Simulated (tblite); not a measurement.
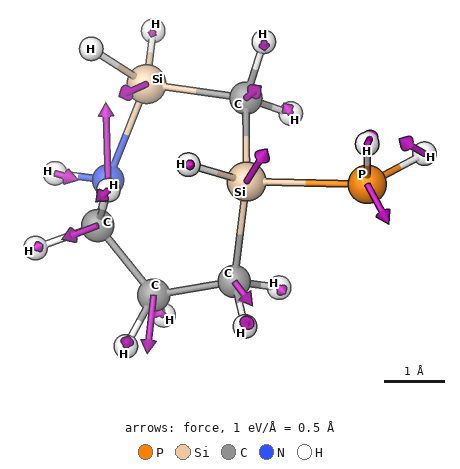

Starting geometry of C4H14NPSi2 with the computed forces as purple arrows. Style: ball-and-stick. Shown at a tilt.

Method: tblite, GFN2-xTB geometry optimisation, gas phase. 

Q: Is this structure relaxed? If not, where do the atoms go?

A: It isn't relaxed: the largest force vector, on the N atom, is 2.65 eV/Å. The final displacements have little in common with the starting forces (cosine between the two patterns 0.23). After 171 geometry steps the energy has fallen by 1.485 eV. The largest move after the best rigid fit is that of an H atom, 1.12 Å. Largest moves by element: H 1.12 Å, C 0.39 Å, P 0.31 Å, N 0.20 Å, Si 0.15 Å. Among the contacts that change: N–Si 1.804 → 1.713 Å, C–Si 1.845 → 1.910 Å, H–P 1.440 → 1.380 Å, C–Si 1.867 → 1.917 Å. Among the angles between lasting bonds that change: H–P–H 114.1° → 92.1°, C–N–Si 105.8° → 123.6°, Si–P–H 111.6° → 94.4°. Among other motions, torsion angles change about C–C by about 45°, C–C by about 40°, C–Si by about 30°. The run took 3.5 s on 1 thread of Arm Neoverse N1, with other jobs on the host.
